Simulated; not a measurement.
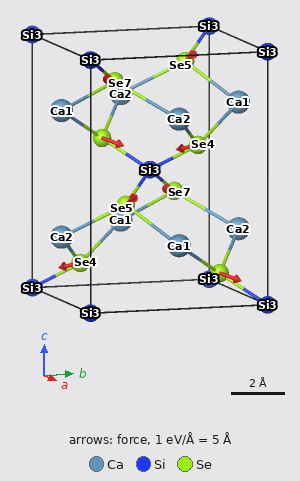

Starting geometry of solid Ca$_{2}$SiSe$_{4}$ (a generated structure, set up in I-42m) with the computed forces as red arrows. Style: ball-and-stick. Shown: the conventional cell (2 times the calculation's cell), slightly off an axis. Lengths and directions refer to the drawn axes.

Theory: DFT PBE, scalar-relativistic, plane waves, PAW. Settings: plane-wave cutoff 420 eV; k-point mesh 6 × 6 × 6; occupations gaussian; smearing width 0.02 eV; no spin polarisation; cell relaxed at fixed volume; force threshold 0.01 eV/Å; at most 30 steps.

### Is this structure relaxed? If not, where do the atoms go?

It isn't relaxed: the largest force vector, on Se atoms, is 0.20 eV/Å. The final displacements follow the starting forces only in part (cosine between the two patterns 0.63). The largest moves relative to the cell, 0.037 Å, are those of Se atoms. Ca and Si stay in place. The drawn cell changes at constant volume: a = b 7.107 → 7.069 Å (−0.5 %), c 9.758 → 9.862 Å (+1.1 %). Among the contacts that change: Se–Si 2.319 → 2.299 Å, Ca–Se 2.891 → 2.881 Å. Bond angles that change, for instance: Se–Si–Se 124.1° → 121.7°. The space group stays I-42m (No. 121). The energy falls by 2.0 meV per atom in 2 accepted moves (3 points after the start). Largest force component: 0.14 eV/Å at the start, 0.008 eV/Å at the end. Pressure: −1.07 GPa at the start and −0.49 GPa at the end. At 1 point the geometry stayed and the basis and grid were re-selected for the new cell (energy shift of less than 0.05 meV per atom at most each time). Cost: 2.1 min on 1 thread of Arm Neoverse V2, with other jobs on the host, peak memory 0.6 GiB.
